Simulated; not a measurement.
# TiP: one candidate of a structure search

Aim: relax a trial structure of TiP and see where it ends.

Method: DFT PBE, scalar-relativistic, plane waves, PAW.

**1. Starting point**

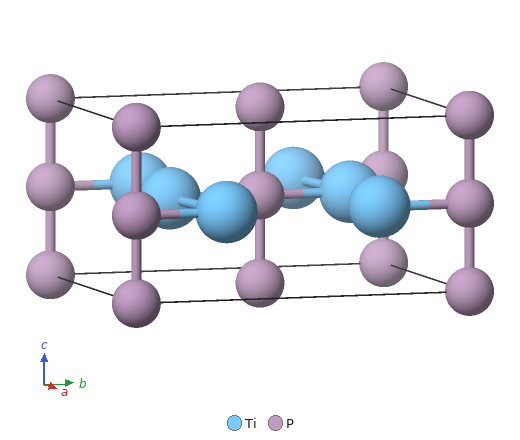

The starting structure, seen slightly off an axis (titanium blue, phosphorus pink). Atoms on the faces are drawn again on the opposite ones. The cell drawn here is the conventional one.

As a file:

```cif
data_structure
_symmetry_space_group_name_H-M 'P 1'
_symmetry_Int_Tables_number 1
_cell_length_a 4.5432
_cell_length_b 4.5432
_cell_length_c 3.6129
_cell_angle_alpha 90.000
_cell_angle_beta 90.000
_cell_angle_gamma 103.744
_cell_volume 72.44
loop_
_atom_site_label
_atom_site_type_symbol
_atom_site_fract_x
_atom_site_fract_y
_atom_site_fract_z
_atom_site_occupancy
Ti1 Ti 0.27073 0.72927 0.50000 1
Ti2 Ti 0.72927 0.27073 0.50000 1
P1 P 0.00000 0.00000 0.50000 1
P2 P 0.00000 0.00000 0.00000 1
```

The cell is invented: random cell by space group and Wyckoff sites (Cmmm, No. 65). The dimensions are guesses.

**2. Probe: one point on a coarse mesh**

input.yaml

```yaml
crystal:
  lattice:
    - [2.80505628, -3.57380656, 0.0]
    - [2.80505628, 3.57380656, 0.0]
    - [0.0, 0.0, 3.612939]
  atoms:
    - { symbol: Ti, position: [0.27073372, 0.72926628, 0.5] }
    - { symbol: Ti, position: [0.72926628, 0.27073372, 0.5] }
    - { symbol: P, position: [0.0, 0.0, 0.5] }
    - { symbol: P, position: [0.0, 0.0, 0.0] }
basis:
  ecutwfc: 420
kpoints:
  mp_grid: { grid: [4, 4, 6] }
hamiltonian:
  xc: pbe
scf:
  occupations: { method: gaussian, width: 0.1 }
  lower_state_search: "off"
output:
  forces: true
  stress: true
  eigenvalues: true
```

Launch:

```console
> dft run input.yaml --threads 1 --pin off --max-ram 2560MiB --backend cpu --events-out ev --progress --plain --runs-dir out
```

Output, shortened:

```text
Warning: RAYON_NUM_THREADS=1 ignored (pool sized by the plan → 1); use --threads N
[...]
Pseudopotentials: kind: paw
Pseudopotential: Ti, paw, valence charge 12, recommended cutoff 420 eV (normal), Ti.paw
Pseudopotential: P, paw, valence charge 5, recommended cutoff 420 eV (normal), P.paw
Functional definition: PBE
[...]
Crystal: 4 atoms, lattice volume = 72.437 Å³
Basis set: ecut = 420 eV, 1419 PW (Γ), exchange–correlation on 64×64×50 points (8 copies of the dense FFT grid, shifted against one another)
Bands: 21, of which v1, the nominal top of the filled ones, is band 17 counted from 1 (16 counted from 0)
Symmetry: 8 space group operations
Space group: Cmmm (ITA 65), of the structure as read, at distance tolerance 4.2e-5 Å
[...]
SCF converged after 8 iterations
Free energy (F): -6502.255599 eV
[...]
E sigma→0 (E₀):  -6502.241051 eV
Entropy (-TS):   -0.029097 eV (-7.274 meV/atom)
Fermi energy:    10.465600 eV
[...]
--- Forces (eV/Å), atoms counted from 1 ---
  atom   1  Ti     0.00000000    -8.22064127     0.00000000
  atom   2  Ti     0.00000000     8.22064127     0.00000000
  atom   3  P     -0.00000000     0.00000000     0.00000000
  atom   4  P      0.00000000     0.00000000     0.00000000
[...]
--- Stress (GPa, compression-positive) ---
       -6.869229       0.000000       0.000000
        0.000000      61.508679       0.000000
        0.000000       0.000000      77.389853
  P = ⅓ Tr σ = 44.0098 GPa (440.098 kbar)
--- Band table (eV; the first three rows and the last of 28) ---
[... band rows left out ...]
[...]
```

Wall time 2.3 s (1 thread of INTEL XEON PLATINUM 8581C at 2.10GHz (Emerald Rapids), shared host); peak memory 0.37 GiB.

Read-out: pressure 44.0 GPa, largest force 8.22 eV/Å, gap on this mesh none (metal). A guess like this is first relaxed loosely on the coarse mesh.

**3. Coarse relaxation**

Changes to input.yaml since step 2:

```diff
@@ -23 +23,6 @@
   eigenvalues: true
+relax:
+  adjacent_minimum: "off"
+  f_tol: 0.04
+  max_steps: 70
+  cell: { stress_tol: 0.4 }
```

Launch:

```console
> dft run input.yaml --threads 1 --pin off --max-ram 2560MiB --backend cpu --events-out ev --progress --plain --runs-dir out
```

Output:

```text
Warning: RAYON_NUM_THREADS=1 ignored (pool sized by the plan → 1); use --threads N
Engine: dft, x86_64-unknown-linux-gnu
Pseudopotentials: kind: paw
Pseudopotential: Ti, paw, valence charge 12, recommended cutoff 420 eV (normal), Ti.paw
Pseudopotential: P, paw, valence charge 5, recommended cutoff 420 eV (normal), P.paw
Functional definition: PBE
  parameter kappa = 0.804
  parameter beta = 0.06672455060314922
  exchange = pbe_x(kappa = kappa, mu = beta*pi^2/3)
  correlation = pbe_c(beta = beta)
Crystal: 4 atoms, lattice volume = 72.437 Å³
Basis set: ecut = 420 eV, 1419 PW (Γ), exchange–correlation on 64×64×50 points (8 copies of the dense FFT grid, shifted against one another)
Bands: 21, of which v1, the nominal top of the filled ones, is band 17 counted from 1 (16 counted from 0)
Symmetry: 8 space group operations
Space group: Cmmm (ITA 65), of the structure as read, at distance tolerance 4.2e-5 Å
k-points: 28 of 96
Non-local potential: Ti, projectors of the file, l = 0: 3, l = 1: 2, l = 2: 3, l = 3: 1
Non-local potential: P, projectors of the file, l = 0: 2, l = 1: 2, l = 2: 2
PAW form: soft (Blöchl's): semilocal exchange-correlation on the pseudo side does not see the compensation charge
PAW one-centre angular grid: Ti, 590 points (default); XC on 64 Gauss nodes
PAW one-centre angular grid: P, 110 points (default); XC on 64 Gauss nodes
Initial density: superposition of atomic densities (neutral atoms: chi_scale 0, normalization atom), corrected by the library's trained network
Initial wavefunctions: pseudopotential atomic-orbital guess
Functional: x = pbe(κ = 0.804, μ = 0.2195149727645171), c = pbe(β = 0.06672455060314922)
SCF iter   1: F=—  HF=-6502.277894 eV  |F-HF|=—  |Δ(HF+E_count)|=         —  Δρ=1.05e-2  dr2=7.53e-2  ethr=1.77e-3  ⟨swp⟩=7.2  Hψ=3349  notcnv=0
preconditioner: auto → Kerker (q_TF=auto, 2.405 Å⁻¹)  [metal: Δε(μ)=0.048 eV  Ē_g=6.094 eV  σ=0.100 eV  W_gap=0.26  n_scr=18 (ndim 8)  ℏωp=18.5 eV  f_vac=0.000  D(μ)=5.85/eV (n_scr^D=66)]
SCF iter   2: F=—  HF=-6502.260597 eV  |F-HF|=—  |Δ(HF+E_count)|=   1.73e-2  Δρ=5.40e-3  dr2=2.45e-2  ethr=2.22e-4  ⟨swp⟩=1.9  Hψ=991  notcnv=0
SCF iter   3: F=—  HF=-6502.255727 eV  |F-HF|=—  |Δ(HF+E_count)|=   4.87e-3  Δρ=8.93e-4  dr2=9.62e-4  ethr=7.19e-5  ⟨swp⟩=2.1  Hψ=875  notcnv=0
SCF iter   4: F=—  HF=-6502.255580 eV  |F-HF|=—  |Δ(HF+E_count)|=   1.47e-4  Δρ=2.89e-4  dr2=1.38e-4  ethr=2.83e-6  ⟨swp⟩=2.3  Hψ=947  notcnv=0
SCF iter   5: F=—  HF=-6502.255565 eV  |F-HF|=—  |Δ(HF+E_count)|=   1.45e-5  Δρ=1.03e-4  dr2=1.27e-5  ethr=4.05e-7  ⟨swp⟩=2.3  Hψ=854  notcnv=0
SCF iter   6: F=—  HF=-6502.255599 eV  |F-HF|=—  |Δ(HF+E_count)|=   3.38e-5  Δρ=3.24e-5  dr2=8.57e-7  ethr=3.74e-8  ⟨swp⟩=2.6  Hψ=1037  notcnv=0
SCF iter   7: F=—  HF=-6502.255599 eV  |F-HF|=—  |Δ(HF+E_count)|=   1.44e-7  Δρ=1.40e-5  dr2=1.72e-7  ethr=2.94e-10  ⟨swp⟩=9.5  Hψ=3028  notcnv=0
SCF iter   8: F=-6502.255599 eV  HF=-6502.255599 eV  |F-HF|=4.55e-12  |Δ(HF+E_count)|=   2.48e-9  Δρ=3.37e-6  dr2=7.39e-9  ethr=2.94e-10  ⟨swp⟩=5.8  Hψ=2189  notcnv=0
SCF 1 converged in 8 iterations: F = -6502.255599 eV  dr2 = 7.39e-9
relax step   1: F+E_penalty+E_count = -6502.25559911 eV  Δ(F+E_penalty+E_count) = +0.000e0 eV  max|allowed force component| = 8.221e0 eV/Å  Δτ_max = 0.0000 Å  P = +44.010 GPa  Ω = 72.437 Å³  (8 SCF iters, dr2 threshold 1.00e-7 eV, accepted)
Crystal: 4 atoms, lattice volume = 76.813 Å³
Basis set: ecut = 420 eV, 1505 PW (Γ), exchange–correlation on 64×64×50 points (8 copies of the dense FFT grid, shifted against one another)
Initial density: handed on by an earlier stage of this run
Initial wavefunctions: those handed on with the density
iter 1 solved again at ethr=3.08e-3 eV; its pass at ethr=3.10e-3 eV (dr2=1.05e0 eV) is discarded
SCF iter   1: F=—  HF=-6505.826672 eV  |F-HF|=—  |Δ(HF+E_count)|=         —  Δρ=2.91e-2  dr2=1.05e0  ethr=3.08e-3  ⟨swp⟩=1.1  Hψ=3965  notcnv=0
preconditioner: auto → Kerker (q_TF=auto, 2.382 Å⁻¹)  [metal: Δε(μ)=0.011 eV  Ē_g=5.580 eV  σ=0.100 eV  W_gap=0.06  n_scr=18 (ndim 8)  ℏωp=18.0 eV  f_vac=0.000  D(μ)=4.83/eV (n_scr^D=52)]
SCF iter   2: F=—  HF=-6505.609673 eV  |F-HF|=—  |Δ(HF+E_count)|=   2.17e-1  Δρ=1.44e-2  dr2=3.17e-1  ethr=3.08e-3  ⟨swp⟩=3.0  Hψ=848  notcnv=0
SCF iter   3: F=—  HF=-6505.524041 eV  |F-HF|=—  |Δ(HF+E_count)|=   8.56e-2  Δρ=2.16e-3  dr2=7.82e-3  ethr=9.31e-4  ⟨swp⟩=2.6  Hψ=1093  notcnv=0  defer=1
SCF iter   4: F=—  HF=-6505.521707 eV  |F-HF|=—  |Δ(HF+E_count)|=   2.33e-3  Δρ=1.03e-3  dr2=1.78e-3  ethr=2.30e-5  ⟨swp⟩=2.4  Hψ=962  notcnv=0  defer=1
SCF iter   5: F=—  HF=-6505.521398 eV  |F-HF|=—  |Δ(HF+E_count)|=   3.09e-4  Δρ=3.67e-4  dr2=1.78e-4  ethr=5.23e-6  ⟨swp⟩=2.0  Hψ=816  notcnv=0  defer=1
SCF iter   6: F=—  HF=-6505.521272 eV  |F-HF|=—  |Δ(HF+E_count)|=   1.26e-4  Δρ=9.27e-5  dr2=9.28e-6  ethr=5.24e-7  ⟨swp⟩=2.5  Hψ=845  notcnv=0  defer=1
SCF iter   7: F=—  HF=-6505.521271 eV  |F-HF|=—  |Δ(HF+E_count)|=   2.46e-7  Δρ=3.41e-5  dr2=8.63e-7  ethr=2.73e-8  ⟨swp⟩=2.1  Hψ=997  notcnv=0  defer=1
SCF iter   8: F=-6505.521271 eV  HF=-6505.521271 eV  |F-HF|=1.51e-8  |Δ(HF+E_count)|=   2.16e-8  Δρ=7.78e-6  dr2=5.29e-8  ethr=1.18e-9  ⟨swp⟩=8.7  Hψ=3035  notcnv=0
SCF 2 converged in 8 iterations: F = -6505.521271 eV  dr2 = 5.29e-8
relax step   2: F+E_penalty+E_count = -6505.52127137 eV  Δ(F+E_penalty+E_count) = -3.266e0 eV  max|allowed force component| = 3.260e0 eV/Å  Δτ_max = 0.1339 Å  P = +19.959 GPa  Ω = 76.813 Å³  energy of the carried Pulay correction = -7.832e-4 eV  (8 SCF iters, dr2 threshold 4.00e-7 eV, accepted)
Crystal: 4 atoms, lattice volume = 78.811 Å³
Basis set: ecut = 420 eV, 1529 PW (Γ), exchange–correlation on 64×64×50 points (8 copies of the dense FFT grid, shifted against one another)
iter 1 solved again at ethr=5.98e-4 eV; its pass at ethr=3.10e-3 eV (dr2=2.03e-1 eV) is discarded
SCF iter   1: F=—  HF=-6506.996297 eV  |F-HF|=—  |Δ(HF+E_count)|=         —  Δρ=1.44e-2  dr2=2.07e-1  ethr=5.98e-4  ⟨swp⟩=1.5  Hψ=3930  notcnv=0
preconditioner: auto → Kerker (q_TF=auto, 2.372 Å⁻¹)  [metal: Δε(μ)=0.029 eV  Ē_g=5.389 eV  σ=0.100 eV  W_gap=0.16  n_scr=22 (ndim 8)  ℏωp=17.7 eV  f_vac=0.000  D(μ)=6.23/eV (n_scr^D=74)]
SCF iter   2: F=—  HF=-6506.950774 eV  |F-HF|=—  |Δ(HF+E_count)|=   4.55e-2  Δρ=7.38e-3  dr2=5.91e-2  ethr=5.98e-4  ⟨swp⟩=2.3  Hψ=809  notcnv=0
SCF iter   3: F=—  HF=-6506.934331 eV  |F-HF|=—  |Δ(HF+E_count)|=   1.64e-2  Δρ=7.83e-4  dr2=6.24e-4  ethr=1.74e-4  ⟨swp⟩=2.0  Hψ=847  notcnv=0
SCF iter   4: F=—  HF=-6506.934138 eV  |F-HF|=—  |Δ(HF+E_count)|=   1.92e-4  Δρ=2.66e-4  dr2=9.81e-5  ethr=1.84e-6  ⟨swp⟩=2.8  Hψ=1105  notcnv=0
SCF iter   5: F=—  HF=-6506.933967 eV  |F-HF|=—  |Δ(HF+E_count)|=   1.71e-4  Δρ=9.04e-5  dr2=9.63e-6  ethr=2.89e-7  ⟨swp⟩=2.5  Hψ=961  notcnv=0
SCF iter   6: F=—  HF=-6506.933967 eV  |F-HF|=—  |Δ(HF+E_count)|=   3.29e-7  Δρ=2.60e-5  dr2=6.39e-7  ethr=2.83e-8  ⟨swp⟩=2.5  Hψ=939  notcnv=0
SCF iter   7: F=-6506.933967 eV  HF=-6506.933967 eV  |F-HF|=4.82e-8  |Δ(HF+E_count)|=   7.17e-8  Δρ=9.79e-6  dr2=8.88e-8  ethr=1.18e-9  ⟨swp⟩=8.2  Hψ=3030  notcnv=0
SCF 3 converged in 7 iterations: F = -6506.933967 eV  dr2 = 8.88e-8
relax step   3: F+E_penalty+E_count = -6506.93396715 eV  Δ(F+E_penalty+E_count) = -1.413e0 eV  max|allowed force component| = 1.655e0 eV/Å  Δτ_max = 0.0738 Å  P = +9.592 GPa  Ω = 78.811 Å³  energy of the carried Pulay correction = -1.126e-3 eV  (7 SCF iters, dr2 threshold 4.00e-7 eV, accepted)
[... from here on, the SCF cycles and remarks between the steps are left out ...]
relax step   4: F+E_penalty+E_count = -6507.84520049 eV  Δ(F+E_penalty+E_count) = -9.112e-1 eV  max|allowed force component| = 5.485e-1 eV/Å  Δτ_max = 0.0692 Å  P = +3.713 GPa  Ω = 78.545 Å³  energy of the carried Pulay correction = -1.081e-3 eV  (7 SCF iters, dr2 threshold 4.00e-7 eV, accepted)
relax step   5: F+E_penalty+E_count = -6508.37213495 eV  Δ(F+E_penalty+E_count) = -5.269e-1 eV  max|allowed force component| = 6.507e-1 eV/Å  Δτ_max = 0.0263 Å  P = +1.822 GPa  Ω = 77.409 Å³  energy of the carried Pulay correction = -8.864e-4 eV  (7 SCF iters, dr2 threshold 4.00e-7 eV, accepted)
relax step   6: F+E_penalty+E_count = -6508.74980263 eV  Δ(F+E_penalty+E_count) = -3.777e-1 eV  max|allowed force component| = 5.720e-1 eV/Å  Δτ_max = 0.0592 Å  P = +2.315 GPa  Ω = 75.154 Å³  energy of the carried Pulay correction = -4.917e-4 eV  (7 SCF iters, dr2 threshold 4.00e-7 eV, accepted)
relax step   7: F+E_penalty+E_count = -6508.90775703 eV  Δ(F+E_penalty+E_count) = -1.580e-1 eV  max|allowed force component| = 3.213e-2 eV/Å  Δτ_max = 0.0875 Å  P = +3.856 GPa  Ω = 73.270 Å³  energy of the carried Pulay correction = -1.527e-4 eV  (7 SCF iters, dr2 threshold 4.00e-7 eV, accepted)
relax step   8: F+E_penalty+E_count = -6508.94776770 eV  Δ(F+E_penalty+E_count) = -4.001e-2 eV  max|allowed force component| = 1.169e-2 eV/Å  Δτ_max = 0.0032 Å  P = -0.402 GPa  Ω = 76.268 Å³  energy of the carried Pulay correction = -6.882e-4 eV  (6 SCF iters, dr2 threshold 4.00e-7 eV, accepted)
relax step   9: F+E_penalty+E_count = -6508.94846799 eV  Δ(F+E_penalty+E_count) = -7.003e-4 eV  max|allowed force component| = 2.994e-3 eV/Å  Δτ_max = 0.0016 Å  P = +0.027 GPa  Ω = 75.937 Å³  energy of the carried Pulay correction = -6.302e-4 eV  (6 SCF iters, dr2 threshold 4.00e-7 eV, accepted)
relax step  10: F+E_penalty+E_count = -6509.04926328 eV  Δ(F+E_penalty+E_count) = -1.008e-1 eV  max|allowed force component| = 2.374e-3 eV/Å  Δτ_max = 0.0000 Å  P = +1.720 GPa  Ω = 75.937 Å³  stress off target by 4.30e0 GPa  SCF on the basis re-selected at this cell (its energy is not comparable with the rows above)  (7 SCF iters)
relax step  11: F+E_penalty+E_count = -6509.07058454 eV  Δ(F+E_penalty+E_count) = -2.132e-2 eV  max|allowed force component| = 1.224e-3 eV/Å  Δτ_max = 0.0008 Å  P = +0.473 GPa  Ω = 77.293 Å³  energy of the carried Pulay correction = -2.006e-4 eV  (6 SCF iters, dr2 threshold 4.00e-7 eV, accepted)
relax step  12: F+E_penalty+E_count = -6509.07202960 eV  Δ(F+E_penalty+E_count) = -1.445e-3 eV  max|allowed force component| = 2.949e-3 eV/Å  Δτ_max = 0.0005 Å  P = +0.025 GPa  Ω = 77.806 Å³  energy of the carried Pulay correction = -2.910e-4 eV  (6 SCF iters, dr2 threshold 4.00e-7 eV, accepted)
iter 1 solved again at ethr=1.75e-7 eV; its pass at ethr=3.10e-3 eV (dr2=5.95e-5 eV) is discarded
SCF iter   1: F=—  HF=-6509.072097 eV  |F-HF|=—  |Δ(HF+E_count)|=         —  Δρ=1.45e-4  dr2=3.95e-7  ethr=1.75e-7  ⟨swp⟩=4.1  Hψ=4647  notcnv=0
preconditioner: auto → Kerker (q_TF=auto, 2.377 Å⁻¹)  [metal: Δε(μ)=0.019 eV  Ē_g=5.333 eV  σ=0.100 eV  W_gap=0.11  n_scr=20 (ndim 8)  ℏωp=17.9 eV  f_vac=0.000  D(μ)=6.37/eV (n_scr^D=70)]
SCF iter   2: F=—  HF=-6509.072239 eV  |F-HF|=—  |Δ(HF+E_count)|=   1.42e-4  Δρ=7.37e-5  dr2=1.06e-7  ethr=1.16e-9  ⟨swp⟩=2.3  Hψ=946  notcnv=0
iter 3 did not close the SCF: its close was put off for the readings that it lacked (scf_convergence_deferred on its scf_iter line)
SCF iter   3: F=-6509.072283 eV  HF=-6509.072283 eV  |F-HF|=4.81e-9  |Δ(HF+E_count)|=   4.40e-5  Δρ=1.68e-6  dr2=1.96e-9  ethr=3.12e-10  ⟨swp⟩=2.0  Hψ=941  notcnv=0
iter 4 did not close the SCF: its close was put off for the readings that it lacked (scf_convergence_deferred on its scf_iter line)
SCF iter   4: F=-6509.072283 eV  HF=-6509.072283 eV  |F-HF|=2.35e-10  |Δ(HF+E_count)|=   5.17e-9  Δρ=6.53e-7  dr2=5.79e-10  ethr=5.75e-12  ⟨swp⟩=2.6  Hψ=924  notcnv=0
iter 5 did not close the SCF: its close was put off for the readings that it lacked (scf_convergence_deferred on its scf_iter line)
SCF iter   5: F=-6509.072283 eV  HF=-6509.072283 eV  |F-HF|=3.26e-10  |Δ(HF+E_count)|=  2.00e-11  Δρ=4.62e-7  dr2=2.00e-10  ethr=1.70e-12  ⟨swp⟩=2.1  Hψ=735  notcnv=0
SCF iter   6: F=-6509.072283 eV  HF=-6509.072283 eV  |F-HF|=3.64e-12  |Δ(HF+E_count)|=  3.58e-10  Δρ=1.85e-7  dr2=3.89e-11  ethr=1.00e-12  ⟨swp⟩=2.9  Hψ=2025  notcnv=0
SCF 13 converged in 6 iterations: F = -6509.072283 eV  dr2 = 3.89e-11
relax step  13: F+E_penalty+E_count = -6509.07228311 eV  Δ(F+E_penalty+E_count) = -2.535e-4 eV  max|allowed force component| = 2.993e-3 eV/Å  Δτ_max = 0.0000 Å  P = +0.019 GPa  Ω = 77.806 Å³  stress off target by 3.25e-2 GPa  SCF on the basis re-selected at this cell (its energy is not comparable with the rows above)  (6 SCF iters)
basis re-selected at this cell: Δ(F+E_penalty+E_count) = -2.535e-4 eV, ΔP = -0.006 GPa vs the last step (what re-selecting the basis moved, of the pressure what is left beyond the Pulay correction that the steps carried, after the strain that the cell walked since its last selection, with what the two solves' SCF thresholds leave and, on support functions, any second-order correction that the steps lacked; it is no measure of the basis error at this ecutwfc). This SCF's stress stands 3.25e-2 GPa from its target on what of the cell is left free (relax.cell.stress_tol is 4.00e-1 GPa) and its largest allowed force component is 2.99e-3 eV/Å (relax.f_tol is 4.00e-2 eV/Å): within both
SCF converged after 6 iterations
Free energy (F): -6509.072283 eV
Harris-Foulkes:  -6509.072283 eV  (|F-HF|=3.64e-12)
Internal energy: -6509.040449 eV  (E = F + TS)
E sigma→0 (E₀):  -6509.056366 eV
Entropy (-TS):   -0.031834 eV (-7.959 meV/atom)
Fermi energy:    9.557203 eV
--- Per-component energies (eV) ---
  E_band       = -378.402188
  E_kinetic    = 690.739088
  E_local      = -2654.434756  (includes V_loc(G=0)·N_el)
  E_nonlocal   = 88.509045
  E_hartree    = 1111.843906
  E_xc         = -317.642615
  E_vxc        = -365.207426  (∫ρ·V_xc dr)
  E_paw        = -3236.950257  (= ΣΔE_a)
  E_vpaw       = -361.696462  (= ΣTr[D̂ρ^β])
  E_aug_tail   = 0.000246  (compensation charges beyond the density's cutoff)
  E_ewald      = -2191.105106
  E_smearing   = -0.031834  (= −TS)
  E_closure    = 0.000000  (closes the sum)
  Σ components = -6509.072283   (vs F -6509.072283, Δ=0.00e0)
--- Forces (eV/Å), atoms counted from 1 ---
  atom   1  Ti     0.00000000    -0.00299296     0.00000000
  atom   2  Ti     0.00000000     0.00299296     0.00000000
  atom   3  P      0.00000000     0.00000000     0.00000000
  atom   4  P      0.00000000     0.00000000     0.00000000
  max |Σ_I F_I| component: 4.34e-19 eV/Å
--- Stress (GPa, compression-positive) ---
        0.014207       0.000000       0.000000
        0.000000       0.010307       0.000000
        0.000000       0.000000       0.032457
  P = ⅓ Tr σ = 0.0190 GPa (0.190 kbar)
--- Band table (eV; the first three rows and the last of 28) ---
  k-point 0: bands = ["-47.2609", "-46.9945", "-23.7813", "-23.7803", "-23.6890", "-23.4842", "-23.0574", "-23.0558", "-3.9650", "2.0753", "3.0389", "4.7233", "4.7239", "9.1362", "9.5701", "9.5723", "9.9282", "9.9288", "10.0409", "10.0418", "10.6844"]
  k-point 1: bands = ["-47.2609", "-46.9945", "-23.7813", "-23.7802", "-23.6896", "-23.4845", "-23.0573", "-23.0558", "-3.7920", "0.6318", "4.7466", "4.8160", "4.8166", "9.2104", "9.2116", "9.3797", "9.4751", "9.4773", "10.0767", "10.0774", "10.6722"]
  k-point 2: bands = ["-47.2609", "-46.9944", "-23.7812", "-23.7801", "-23.6908", "-23.4851", "-23.0573", "-23.0558", "-3.2992", "-0.8654", "5.0364", "5.0370", "6.9675", "8.3289", "8.3302", "9.3208", "9.3229", "10.0693", "10.1205", "10.1212", "10.6114"]
  k-point 27: bands = ["-47.1733", "-47.0841", "-23.8591", "-23.6294", "-23.6226", "-23.5538", "-23.2227", "-22.9720", "-2.3205", "-1.4820", "4.4115", "5.8378", "5.9970", "6.8541", "8.0761", "9.2314", "9.8242", "10.0545", "10.5280", "10.8127", "11.0429"]
--- Relaxed structure (11 steps of the walk, 11 accepted, 2 SCFs on fresh bases) ---
  F+E_penalty+E_count = -6509.07228311 eV   max|allowed force component| = 2.993e-3 eV/Å   (the final SCF, on the basis selected at the relaxed cell)
  cell:  # Å, volume = 77.8064 Å³
    - [2.206527029439743, -3.8221925255804314, 0.0]
    - [2.206527029439743, 3.8221925255804314, 0.0]
    - [0.0, 0.0, 4.612786093581285]
  atoms:
    - { symbol: Ti, position: [0.33329404132780416, 0.6667059586721961, 0.5] }
    - { symbol: Ti, position: [0.6667059586721961, 0.33329404132780416, 0.5] }
    - { symbol: P, position: [-4.853993765059313e-19, 4.853993765059313e-19, 0.5] }
    - { symbol: P, position: [-4.853993765059313e-19, 4.853993765059313e-19, 0.0] }
```

It took 28 s on 1 thread of INTEL XEON PLATINUM 8581C at 2.10GHz (Emerald Rapids), shared host; peak memory 0.43 GiB.

Relaxation path:

| step | E - E(step 1) (eV/cell) | largest force component (eV/Å) | pressure (GPa) | volume (Å³) |
| --- | --- | --- | --- | --- |
| 1 | 0.0000 | 8.2206 | 44.01 | 72.44 |
| 2 | -3.2657 | 3.2596 | 19.96 | 76.81 |
| 3 | -4.6784 | 1.6551 | 9.59 | 78.81 |
| 4 | -5.5896 | 0.5485 | 3.71 | 78.55 |
| 5 | -6.1165 | 0.6507 | 1.82 | 77.41 |
| 6 | -6.4942 | 0.5720 | 2.32 | 75.15 |
| 7 | -6.6522 | 0.0321 | 3.86 | 73.27 |
| 8 | -6.6922 | 0.0117 | -0.40 | 76.27 |
| 9 | -6.6929 | 0.0030 | 0.03 | 75.94 |
| 10 | -6.7937 | 0.0024 | 1.72 | 75.94 |
| 11 | -6.8150 | 0.0012 | 0.47 | 77.29 |
| 12 | -6.8164 | 0.0029 | 0.02 | 77.81 |
| 13 | -6.8167 | 0.0030 | 0.02 | 77.81 |

Step 1 is the start. Steps 10, 13 each repeat the geometry before them on a plane-wave basis chosen anew, so the energy can jump there without any move.

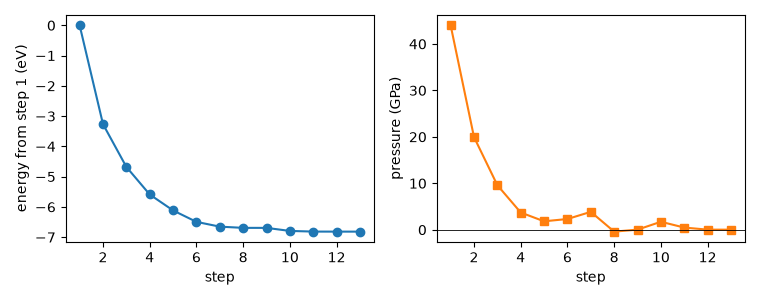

Energy and pressure along the relaxation.

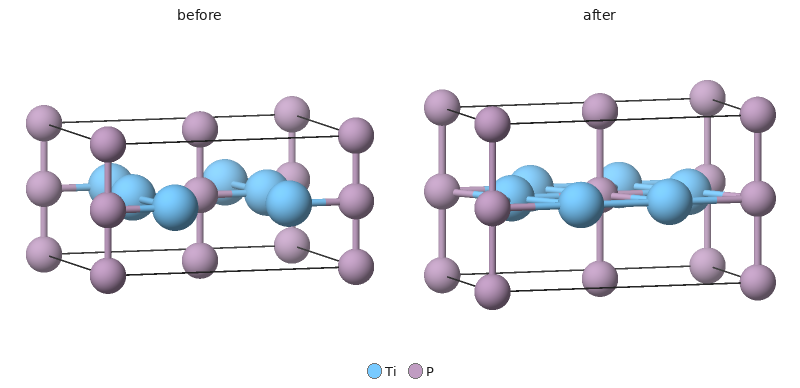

The structure before (left) and after (right) the relaxation, drawn at the same scale.

Lengths and angles in the start's conventional setting:

|  | before | after | change |
| --- | --- | --- | --- |
| a (Å) | 5.610 | 4.413 | -21.3 % |
| b (Å) | 7.148 | 7.644 | +7.0 % |
| c (Å) | 3.613 | 4.613 | +27.7 % |
| volume (Å³/atom) | 18.11 | 19.45 | +7.4 % |
| shortest distance (Å) | 1.806 | 2.306 | +27.7 % |
| space group (0.01 Å) | Cmmm | P6/mmm | changed |

Forces and stress were held to the start's 8 operations: a distortion of lower symmetry was not tested.

[end of part 1 of 2]
